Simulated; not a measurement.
**2H-CrTe2 bilayer (AA) in a perpendicular field**

Wanted: the out-of-plane response of the 2H-CrTe2 bilayer (AA). A positive field points along +c.

Main program and level: unnamed code; plane-wave DFT, r2SCAN-D4, built-in PAW.

### 1. Starting point

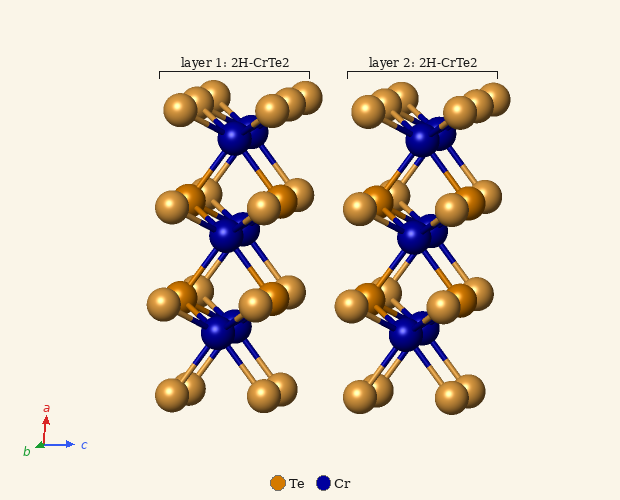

The starting structure, seen from the side, with the c axis across the page (tellurium orange, chromium blue). 2×1×1 cells are drawn. Some periodic images of atoms are drawn too.

The cell holds 6 atoms: 4 Te and 2 Cr. Cell: a = 3.690 Å, b = 3.690 Å, c = 50.211 Å, α = 90.0°, β = 90.0°, γ = 120.0°. Regions: layer 1: 2H-CrTe2, 3 atoms (2 Te and 1 Cr); layer 2: 2H-CrTe2, 3 atoms (2 Te and 1 Cr). Vacuum lies along c.

### 2. Relaxation

The starting cell is a guess, so the in-plane lattice and the atoms are relaxed first, with the slab cut off from its images along the normal.

Input file input.yaml:

```yaml
crystal:
  lattice:
    - [3.69, 0.0, 0.0]
    - [-1.845, 3.19563374, 0.0]
    - [0.0, 0.0, 50.2107539955]
  atoms:
    - { symbol: Te, position: [0.3333333333, 0.6666666667, 0.4042958606] }
    - { symbol: Cr, position: [0.0, 0.0, 0.4357171872] }
    - { symbol: Te, position: [0.3333333333, 0.6666666667, 0.4671385138] }
    - { symbol: Te, position: [0.3333333333, 0.6666666667, 0.5328614862] }
    - { symbol: Cr, position: [0.0, 0.0, 0.5642828128] }
    - { symbol: Te, position: [0.3333333333, 0.6666666667, 0.5957041394] }
  periodic: [true, true, false]
kpoints:
  mp_grid: { grid: [12, 12, 1] }
hamiltonian:
  xc: r2scan
  dispersion: d4
scf:
  occupations: { method: fermi_dirac, width: 0.05 }
  convergence: { dr2_threshold: 1.0e-09 }
relax:
  f_tol: 0.004
  max_steps: 90
  cell: {}
output:
  write_potential: true
  write_density: true
  volumetric_format: npy
```

Launch:

```sh
dft run input.yaml --threads 4 --pin off --max-ram 12288MiB --backend cpu --events-out ev --progress --plain --runs-dir out
```

Numbers of over 12 decimals in the logs are rounded to 6 here.

The program printed:

```text
Warning: relax.cell: scf.convergence.dr2_threshold = 1e-9 eV is looser than the 1.56013674862e-10 eV advised for a relaxation that steers and ends on the stress (1e-10 eV for each atom of the cell: 6, times the square of relax.cell.stress_2d_tol = 0.05 N/m over 19.6 Å (the atoms' height at the walk's start and 5 Å past either face), 2.550e-2 GPa, over a crystal's default 0.05). What an SCF threshold leaves in a stress goes as its square root, and in the free energy as the threshold itself, and one threshold admits the most on a small cell: [figures from the program's tests cut] Set scf.convergence.dr2_threshold to 1.56013674862e-10 eV or tighter. [rest of the remark cut]
Engine: dft, aarch64-unknown-linux-gnu
Pseudopotentials: kind: paw
Pseudopotential: Te, paw, valence charge 16, recommended cutoff 500 eV (meta_gga), Te.paw
Pseudopotential: Cr, paw, valence charge 14, recommended cutoff 500 eV (meta_gga), Cr.paw
Functional definition: r2SCAN
  parameter k0 = 0.174
  parameter k1 = 0.065
  parameter a1 = 4.9479
  exchange = r2scan_x(k0 = k0, k1 = k1, a1 = a1)
  correlation = r2scan_c
Crystal: 6 atoms, lattice volume = 592.080 Å³
Basis set: ecut = 500 eV, 15063 PW (Γ), exchange–correlation on 108×108×1500 points (64 copies of the dense FFT grid, shifted against one another)
Bands: 56, of which v1, the nominal top of the filled ones, is band 46 counted from 1 (45 counted from 0)
Symmetry: 12 space group operations
Space group: P-6m2 (ITA 187), of the structure as read, at distance tolerance 8.4e-5 Å
k-points: 19 of 144 (time reversal used)
Non-local potential: Te, projectors of the file, l = 0: 2, l = 1: 2, l = 2: 2, l = 3: 2
Non-local potential: Cr, projectors of the file, l = 0: 3, l = 1: 2, l = 2: 3, l = 3: 1
PAW form: soft (Blöchl's): semilocal exchange-correlation on the pseudo side does not see the compensation charge
PAW frozen core: Te, regenerated for the run's functional (the file was generated under x = pbe(κ = 0.804, μ = 0.219515), c = pbe(β = 0.066725))
PAW frozen core: Cr, regenerated for the run's functional (the file was generated under x = pbe(κ = 0.804, μ = 0.219515), c = pbe(β = 0.066725))
PAW one-centre angular grid: Te, 590 points (default); XC on 160 Gauss nodes
PAW one-centre angular grid: Cr, 590 points (default); XC on 160 Gauss nodes
Initial density: superposition of atomic densities (neutral atoms: chi_scale 0, normalization atom), corrected by the library's trained network
Initial wavefunctions: pseudopotential atomic-orbital guess
Functional: x = r2scan, c = r2scan; τ floored in thin density (d = 2e-4 eV/Å³)
SCF iter   1: F=—  HF=-34744.755635 eV  |F-HF|=—  |Δ(HF+E_count)|=         —  Δρ=9.33e-3  dr2=9.02e-1  dr2_τ=3.46e-2  ethr=1.77e-3  ⟨swp⟩=18.4  Hψ=6857  notcnv=0  defer=3
preconditioner: auto → LDOS  [metal: Δε(μ)=0.073 eV  Ē_g=6.862 eV  σ=0.050 eV  W_gap=0.32  n_scr=60 (ndim 8)  ℏωp=9.2 eV  f_vac=0.730  D(μ)=3.62/eV (n_scr^D=16)  β→1.0]
SCF iter   2: F=—  HF=-34745.517619 eV  |F-HF|=—  |Δ(HF+E_count)|=   7.62e-1  Δρ=3.16e-2  dr2=1.26e1  dr2_τ=1.75e-1  ethr=9.80e-4  ⟨swp⟩=5.4  Hψ=2771  notcnv=0  defer=24  recentre
SCF iter   3: F=—  HF=-34744.735352 eV  |F-HF|=—  |Δ(HF+E_count)|=   7.82e-1  Δρ=3.18e-3  dr2=1.09e-1  dr2_τ=1.34e-3  ethr=9.80e-4  ⟨swp⟩=5.2  Hψ=2519  notcnv=0  defer=26
SCF iter   4: F=—  HF=-34744.733783 eV  |F-HF|=—  |Δ(HF+E_count)|=   1.57e-3  Δρ=3.57e-4  dr2=3.18e-3  dr2_τ=4.38e-5  ethr=1.18e-4  ⟨swp⟩=3.2  Hψ=1821  notcnv=0  defer=26
SCF iter   5: F=—  HF=-34744.733593 eV  |F-HF|=—  |Δ(HF+E_count)|=   1.89e-4  Δρ=1.53e-4  dr2=3.97e-4  dr2_τ=6.23e-6  ethr=3.45e-6  ⟨swp⟩=3.1  Hψ=1681  notcnv=0  defer=26
SCF iter   6: F=—  HF=-34744.733583 eV  |F-HF|=—  |Δ(HF+E_count)|=   1.06e-5  Δρ=9.41e-5  dr2=7.48e-5  dr2_τ=1.15e-6  ethr=4.32e-7  ⟨swp⟩=3.4  Hψ=2064  notcnv=0  defer=26
SCF iter   7: F=—  HF=-34744.733584 eV  |F-HF|=—  |Δ(HF+E_count)|=   1.06e-6  Δρ=1.55e-5  dr2=1.34e-6  dr2_τ=8.55e-8  ethr=8.13e-8  ⟨swp⟩=3.1  Hψ=1747  notcnv=0  defer=26
SCF iter   8: F=—  HF=-34744.733556 eV  |F-HF|=—  |Δ(HF+E_count)|=   2.80e-5  Δρ=5.47e-6  dr2=2.16e-7  dr2_τ=4.15e-9  ethr=1.46e-9  ⟨swp⟩=3.6  Hψ=2424  notcnv=0  defer=26
SCF iter   9: F=—  HF=-34744.733556 eV  |F-HF|=—  |Δ(HF+E_count)|=   8.11e-8  Δρ=2.66e-6  dr2=7.16e-8  dr2_τ=1.23e-9  ethr=2.35e-10  ⟨swp⟩=3.7  Hψ=2383  notcnv=0  defer=26
SCF iter  10: F=—  HF=-34744.733556 eV  |F-HF|=—  |Δ(HF+E_count)|=   2.20e-9  Δρ=5.01e-7  dr2=1.01e-9  dr2_τ=4.49e-11  ethr=7.78e-11  ⟨swp⟩=2.8  Hψ=1676  notcnv=0  defer=26
SCF iter  11: F=-34744.733556 eV  HF=-34744.733556 eV  |F-HF|=7.28e-10  |Δ(HF+E_count)|=   4.10e-9  Δρ=1.77e-7  dr2=8.37e-11  dr2_τ=8.39e-12  ethr=1.09e-12  ⟨swp⟩=11.8  Hψ=7478  notcnv=0
SCF 1 converged in 11 iterations: F = -34744.733556 eV  dr2 = 8.37e-11
  greatest PAW one-centre occupation: 1.000 electrons in one spin orbital (limit 2), on the Cr atom at site 4 (counted from 0), in its partial waves of l = 0
relax step   1: F+E_penalty+E_count = -34744.73355580 eV  Δ(F+E_penalty+E_count) = +0.000e0 eV  max|allowed force component| = 5.471e-1 eV/Å  Δτ_max = 0.0000 Å  P = -6.373 N/m  Ω = 592.080 Å³  fix = [c, alpha, beta]  reactions: c -0.000 N/m  (11 SCF iters, accepted)
Crystal: 6 atoms, lattice volume = 562.902 Å³
Basis set: ecut = 500 eV, 14511 PW (Γ), exchange–correlation on 108×108×1500 points (64 copies of the dense FFT grid, shifted against one another)
Initial density: handed on by an earlier stage of this run
Initial wavefunctions: those handed on with the density
iter 1 solved again at ethr=4.68e-4 eV; its pass at ethr=3.10e-3 eV (dr2=4.31e-1 eV) is discarded
SCF iter   1: F=—  HF=-34744.310165 eV  |F-HF|=—  |Δ(HF+E_count)|=         —  Δρ=7.23e-3  dr2=4.30e-1  dr2_τ=1.39e0  ethr=4.68e-4  ⟨swp⟩=2.5  Hψ=6940  notcnv=0
preconditioner: auto → LDOS  [metal: Δε(μ)=0.044 eV  Ē_g=6.874 eV  σ=0.050 eV  W_gap=0.21  n_scr=38 (ndim 8)  ℏωp=9.4 eV  f_vac=0.720  D(μ)=3.29/eV (n_scr^D=16)  β→1.0]
SCF iter   2: F=—  HF=-34745.111833 eV  |F-HF|=—  |Δ(HF+E_count)|=   8.02e-1  Δρ=6.51e-3  dr2=8.03e-1  dr2_τ=8.79e-3  ethr=4.67e-4  ⟨swp⟩=5.0  Hψ=2725  notcnv=0
SCF iter   3: F=—  HF=-34745.043116 eV  |F-HF|=—  |Δ(HF+E_count)|=   6.87e-2  Δρ=1.93e-3  dr2=1.40e-1  dr2_τ=7.03e-4  ethr=4.67e-4  ⟨swp⟩=4.3  Hψ=2072  notcnv=0  defer=23
SCF iter   4: F=—  HF=-34745.036600 eV  |F-HF|=—  |Δ(HF+E_count)|=   6.52e-3  Δρ=2.52e-3  dr2=7.57e-2  dr2_τ=1.07e-3  ethr=1.52e-4  ⟨swp⟩=3.9  Hψ=1936  notcnv=0  defer=23
SCF iter   5: F=—  HF=-34745.032433 eV  |F-HF|=—  |Δ(HF+E_count)|=   4.17e-3  Δρ=4.90e-4  dr2=2.66e-3  dr2_τ=8.13e-5  ethr=8.23e-5  ⟨swp⟩=2.2  Hψ=1463  notcnv=0  defer=23
[...]
relax step   4: F+E_penalty+E_count = -34745.36185569 eV  Δ(F+E_penalty+E_count) = -6.024e-2 eV  max|allowed force component| = 6.047e-1 eV/Å  Δτ_max = 0.1950 Å  P = +2.870 N/m  Ω = 507.628 Å³  energy of the carried Pulay correction = +4.815e-3 eV  fix = [c, alpha, beta]  reactions: c +0.000 N/m  (16 SCF iters, accepted)
[...]
relax step   5: F+E_penalty+E_count = -34745.44109941 eV  Δ(F+E_penalty+E_count) = -7.924e-2 eV  max|allowed force component| = 1.151e-1 eV/Å  Δτ_max = 0.1948 Å  P = -1.131 N/m  Ω = 526.905 Å³  energy of the carried Pulay correction = +3.652e-3 eV  fix = [c, alpha, beta]  reactions: c -0.000 N/m  (13 SCF iters, accepted)
[...]
relax step   6: F+E_penalty+E_count = -34745.44451986 eV  Δ(F+E_penalty+E_count) = -3.420e-3 eV  max|allowed force component| = 6.401e-2 eV/Å  Δτ_max = 0.0275 Å  P = +0.337 N/m  Ω = 522.213 Å³  energy of the carried Pulay correction = +3.931e-3 eV  fix = [c, alpha, beta]  reactions: c +0.000 N/m  (12 SCF iters, accepted)
[...]
relax step   7: F+E_penalty+E_count = -34745.44517463 eV  Δ(F+E_penalty+E_count) = -6.548e-4 eV  max|allowed force component| = 1.719e-3 eV/Å  Δτ_max = 0.0170 Å  P = +0.029 N/m  Ω = 522.814 Å³  energy of the carried Pulay correction = +3.895e-3 eV  fix = [c, alpha, beta]  reactions: c +0.000 N/m  (11 SCF iters, accepted)
Initial wavefunctions: pseudopotential atomic-orbital guess (no wavefunctions were taken with the density)
iter 1 solved again at ethr=3.04e-6 eV; its pass at ethr=3.10e-3 eV (dr2=2.80e-3 eV) is discarded
SCF iter   1: F=—  HF=-34745.442463 eV  |F-HF|=—  |Δ(HF+E_count)|=         —  Δρ=5.83e-5  dr2=3.06e-6  dr2_τ=6.39e-6  ethr=3.04e-6  ⟨swp⟩=5.8  Hψ=10502  notcnv=0
eigensolver tolerance schedule: the retry pair's looser diagonalisation over-reported the residual by 913.97 of it (diagonalisation noise at 8.71 of the residual, at the tolerance the schedule requests for it); recorded, not acted on — ethr = c·dr2/N_el stays at c = 1.0e-1
preconditioner: auto → Resta (q_TF=auto, 2.042 Å⁻¹)  ε∞=2.9  [insulator: Δε(μ)=0.565 eV  Ē_g=7.002 eV  σ=0.050 eV  W_gap=0.99  n_scr=32 (ndim 8)  ℏωp=9.7 eV  f_vac=0.701  D(μ)=0.01/eV (n_scr^D=0)  ε∞_Penn≈2.9  vacuum switching on, ρ_ref=3.6e-3 e/Å³]
SCF iter   2: F=—  HF=-34745.442445 eV  |F-HF|=—  |Δ(HF+E_count)|=   1.79e-5  Δρ=3.48e-5  dr2=2.30e-6  dr2_τ=1.18e-6  ethr=3.32e-9  ⟨swp⟩=4.2  Hψ=2656  notcnv=0
SCF iter   3: F=—  HF=-34745.442453 eV  |F-HF|=—  |Δ(HF+E_count)|=   8.61e-6  Δρ=9.03e-5  dr2=6.58e-5  dr2_τ=1.14e-6  ethr=2.50e-9  ⟨swp⟩=3.2  Hψ=2298  notcnv=0  recentre
SCF iter   4: F=—  HF=-34745.442448 eV  |F-HF|=—  |Δ(HF+E_count)|=   5.02e-6  Δρ=4.22e-6  dr2=4.04e-8  dr2_τ=1.85e-8  ethr=2.50e-9  ⟨swp⟩=3.1  Hψ=2172  notcnv=0
SCF iter   5: F=—  HF=-34745.442448 eV  |F-HF|=—  |Δ(HF+E_count)|=   5.31e-8  Δρ=2.05e-6  dr2=3.66e-8  dr2_τ=1.92e-9  ethr=4.40e-11  ⟨swp⟩=4.0  Hψ=2656  notcnv=0
SCF iter   6: F=—  HF=-34745.442448 eV  |F-HF|=—  |Δ(HF+E_count)|=   4.58e-9  Δρ=7.48e-7  dr2=1.79e-8  dr2_τ=2.69e-10  ethr=3.98e-11  ⟨swp⟩=2.5  Hψ=1359  notcnv=0
SCF iter   7: F=-34745.442448 eV  HF=-34745.442448 eV  |F-HF|=9.46e-11  |Δ(HF+E_count)|=  5.38e-10  Δρ=3.48e-7  dr2=5.11e-10  dr2_τ=9.82e-11  ethr=1.09e-12  ⟨swp⟩=15.3  Hψ=8878  notcnv=0
SCF 8 converged in 7 iterations: F = -34745.442448 eV  dr2 = 5.11e-10
relax step   8: F+E_penalty+E_count = -34745.44244827 eV  Δ(F+E_penalty+E_count) = +2.726e-3 eV  max|allowed force component| = 1.436e-3 eV/Å  Δτ_max = 0.0000 Å  P = +0.007 N/m  Ω = 522.814 Å³  fix = [c, alpha, beta]  reactions: c +0.000 N/m  stress off target by 7.12e-3 N/m on what of the cell is left free  SCF on the basis re-selected at this cell (its energy is not comparable with the rows above)  (7 SCF iters)
basis re-selected at this cell: Δ(F+E_penalty+E_count) = +2.726e-3 eV, ΔP = -0.022 N/m vs the last step (what re-selecting the basis moved, of the pressure what is left beyond the Pulay correction that the steps carried, after the strain that the cell walked since its last selection, with what the two solves' SCF thresholds leave and, on support functions, any second-order correction that the steps lacked; it is no m [...]
WARN: The output density's exchange-correlation potential varies sharply where the density is thin. Do not read a vacuum level from v_tot or v_xc, or from such a field of the output density. On a cell that repeats whose density bears no net charge and no dipole along the vacuum's axis use v_es (v_loc + v_h of the components); under efield.dipole_correction with no amplitude use v_es + v_field, which holds any externa [...]
SCF converged after 7 iterations
Free energy (F): -34745.442448 eV
Harris-Foulkes:  -34745.442448 eV  (|F-HF|=9.46e-11)
Internal energy: -34745.442147 eV  (E = F + TS)
E sigma→0 (E₀):  -34745.442297 eV
Entropy (-TS):   -0.000302 eV (-0.050 meV/atom)
Fermi energy:    -4.665799 eV
--- Per-component energies (eV) ---
  E_band       = -2949.846532
  E_kinetic    = 1414.436423
  E_local      = -586456.490446  (includes V_loc(G=0)·N_el)
  E_nonlocal   = -1080.047196
  E_hartree    = 293016.399506
  E_xc         = -736.521396
  E_vxc        = -848.062814  (∫ρ·V_xc dr)
  E_paw        = -21154.007057  (= ΣΔE_a)
  E_vpaw       = -2065.167106  (= ΣTr[D̂ρ^β])
  E_aug_tail   = 0.000295  (compensation charges beyond the density's cutoff)
  E_vtau       = 52.691065  (kinetic-family band-sum trace: ∫τ·v_τ [+ j·A + Jᵃ·Aᵃ] dr)
  E_ewald      = 280251.098739
  E_disp       = -0.905782  (pairwise vdW)
  E_core_change = 0.594767  (= ΣΔE_core)
  E_smearing   = -0.000302  (= −TS)
  E_closure    = 0.000000  (closes the sum)
  Σ components = -34745.442448   (vs F -34745.442448, Δ=0.00e0)
--- Forces (eV/Å), atoms counted from 1 ---
  atom   1  Te     0.00000000    -0.00000000    -0.00009740
  atom   2  Cr    -0.00000000     0.00000000     0.00093115
  atom   3  Te     0.00000000    -0.00000000    -0.00143557
  atom   4  Te     0.00000000    -0.00000000     0.00143557
  atom   5  Cr    -0.00000000     0.00000000    -0.00093115
  atom   6  Te     0.00000000    -0.00000000     0.00009740
  max |Σ_I F_I| component: 6.85e-16 eV/Å
--- 2D stress c σ (N/m, compression-positive) ---
        0.007121      -0.000000      -0.000000
       -0.000000       0.007121       0.000000
       -0.000000       0.000000       0.000000
  P = ½ c Tr σ = 0.0071 N/m
--- Band table (eV; the first three rows and the last of 19) ---
  k-point 0: bands = [... 42 lower, -5.7068, -5.7068, -5.2852, -5.0742, -1.7291, -1.7291, -1.6820, -1.6820, ... 6 higher]
  k-point 1: bands = [... 42 lower, -5.7677, -5.6768, -5.2859, -5.0924, -2.3094, -2.2385, -2.2198, -2.1655, ... 6 higher]
  k-point 2: bands = [... 42 lower, -6.0514, -5.7585, -5.3349, -5.1961, -3.2792, -3.1702, -3.0338, -2.9206, ... 6 higher]
  k-point 18: bands = [... 42 lower, -6.4828, -6.2231, -4.9652, -4.9461, -4.3814, -4.3787, -3.6447, -3.5304, ... 6 higher]
  the weakly bound empty levels are not read free of the cell's end (no_gap_told)
--- Relaxed structure (7 steps of the walk, 7 accepted, 1 SCFs on fresh bases) ---
  F+E_penalty+E_count = -34745.44244827 eV   max|allowed force component| = 1.436e-3 eV/Å   (the final SCF, on the basis selected at the relaxed cell)
  cell:  # Å, volume = 522.8144 Å³
    - [3.467449, 0, 0]
    - [-1.733725, 3.002899, 0]
    - [0, 0, 50.2107539955]
  atoms:
    - { symbol: Te, position: [0.333333, 0.666667, 0.390283] }
    - { symbol: Cr, position: [-1.7178323185102064e-18, -3.2219224535906394e-17, 0.423900] }
    - { symbol: Te, position: [0.333333, 0.666667, 0.457533] }
    - { symbol: Te, position: [0.333333, 0.666667, 0.542467] }
    - { symbol: Cr, position: [1.7178323185102156e-18, -2.534789526186555e-17, 0.576100] }
    - { symbol: Te, position: [0.333333, 0.666667, 0.609717] }
```

The job ended after 6.2 min (4 threads of Arm Neoverse V1, shared host; peak memory 2.2 GiB; 25 min of CPU time).

Step by step:

```tsv
step	energy less that of the first step (eV)	largest force component (eV/Å)	volume (Å³)
1	0.0000	0.5471	592.08
2	-0.2985	0.9893	562.90
3	-0.5681	0.6328	543.58
4	-0.6283	0.6047	507.63
5	-0.7075	0.1151	526.91
6	-0.7110	0.0640	522.21
7	-0.7116	0.0017	522.81
8*	-0.7089	0.0014	522.81
```

Relaxation steps marked * repeat the geometry before them on a plane-wave basis chosen anew for their cell, so energy and pressure can jump there.

The run keeps the 12 symmetry operations that it works with, so distortions that break them were not tested.

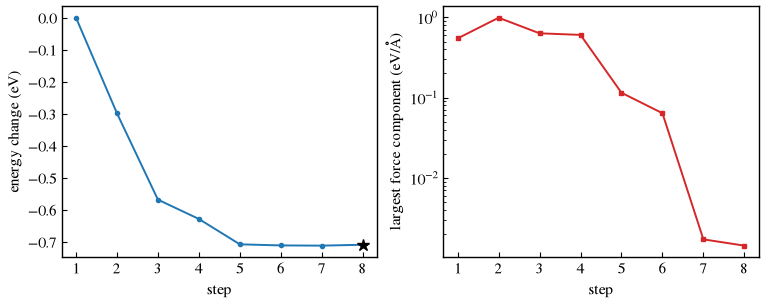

Energy and largest force along the relaxation. Stars mark steps on a basis chosen anew.

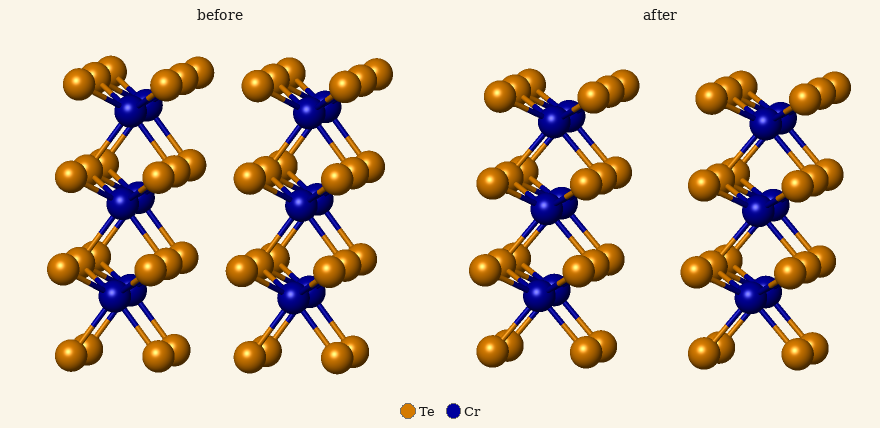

The structure before and after the relaxation, drawn at the same scale.

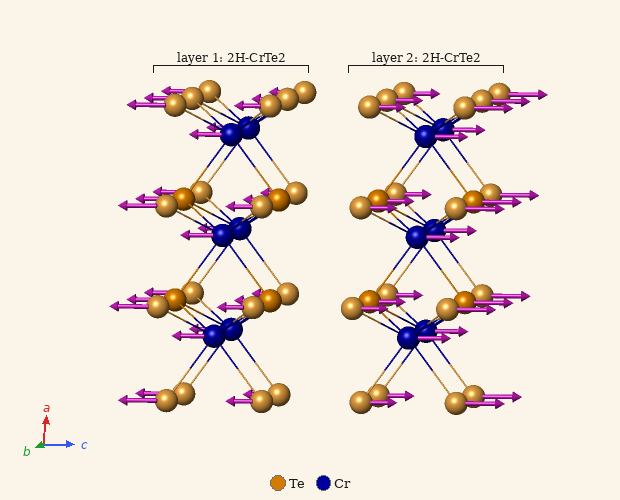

Displacements in the relaxation, exaggerated, measured against the changing cell; the longest in the cell stands for 0.70 Å. 2×1×1 cells are drawn. Some periodic images of atoms are drawn too.

```tsv
cell as run	before	after	change
a (Å)	3.690	3.467	-6.0 %
b (Å)	3.690	3.467	-6.0 %
```

The atoms that moved most (Å, along periodic axes as changes of fractional coordinates times the final cell, across vacuum about the mean position):

```tsv
atom	dx	dy	dz	length
Te1	0.000	0.000	-0.704	0.704
Te6	0.000	0.000	0.704	0.704
Cr5	0.000	0.000	0.593	0.593
Cr2	0.000	0.000	-0.593	0.593
Te3	0.000	0.000	-0.482	0.482
Te4	0.000	0.000	0.482	0.482
```

Final coordinates:

```xyz
6
Lattice="3.4674 0.0000 0.0000 -1.7337 3.0029 0.0000 0.0000 0.0000 50.2108" Properties=species:S:1:pos:R:3
Te    0.0000    2.0019   19.5964
Cr    0.0000    0.0000   21.2843
Te    0.0000    2.0019   22.9731
Te    0.0000    2.0019   27.2377
Cr    0.0000    0.0000   28.9264
Te    0.0000    2.0019   30.6143
```

This step gave:

```
energy at zero smearing : -34745.4423 eV
```

The lattice constant a goes from 3.690 to 3.467 Å.

[end of part 1 of 3]

[Logs are printed without paths, hosts, clocks, repeated set-up lines and the standing remarks that a program may print on its own settings, such as how far it seeks lower states.]

[Hosts, paths, dates, database ids (printed as entryN), source tags and the programs' standing remarks are cut or masked in the printed files.]

[Maps of the electrostatic potential energy from the program leave out the sawtooth potential of an applied field or a dipole correction, so their vacuum need not be flat; planar profiles and work functions include it.]
